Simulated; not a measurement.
# Relaxation around Li on the C site in C

Li on the C site in C, a crystal with space group Fd3̄m: charge state +1, in a supercell of 128 atoms. The atoms were relaxed with PBEsol.

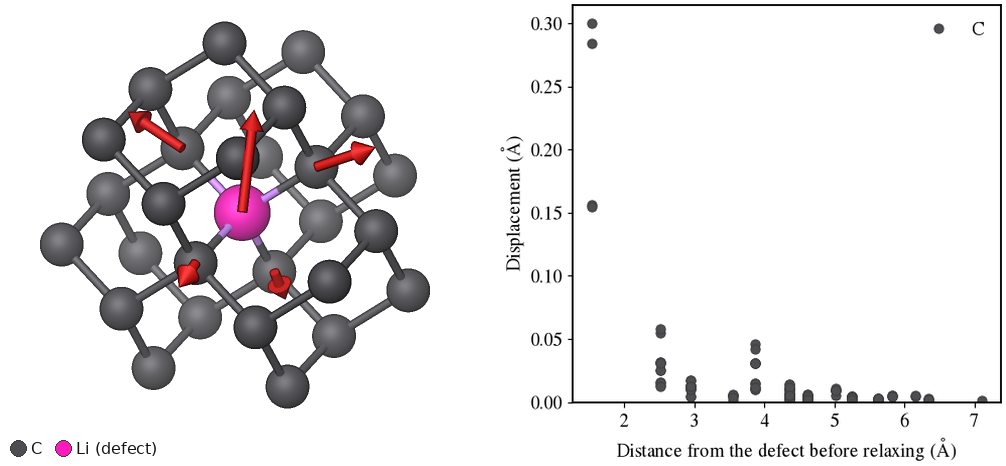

Left: the surroundings of the defect before relaxing, with arrows 4 times as long as the displacements. Right: how far each other atom moves.

The nearest neighbours of the Li atom are four C. Their distance from it grows from 1.54 to 1.80 Å on average. They don't all do so alike: afterwards they lie between 1.63 and 1.97 Å away. Li itself leaves the site's centre by 0.42 Å. The largest displacement of another atom is 0.30 Å; beyond 5.0 Å, half the shortest distance between a defect and its periodic image, no atom moves by more than 0.01 Å.

Measured cost: 4 min on 4 threads of Arm Neoverse V1, shared host (relaxation of atoms, PBEsol, LiC127, 128 atoms, charge +1, k-mesh 1×1×1, cutoff 420 eV).
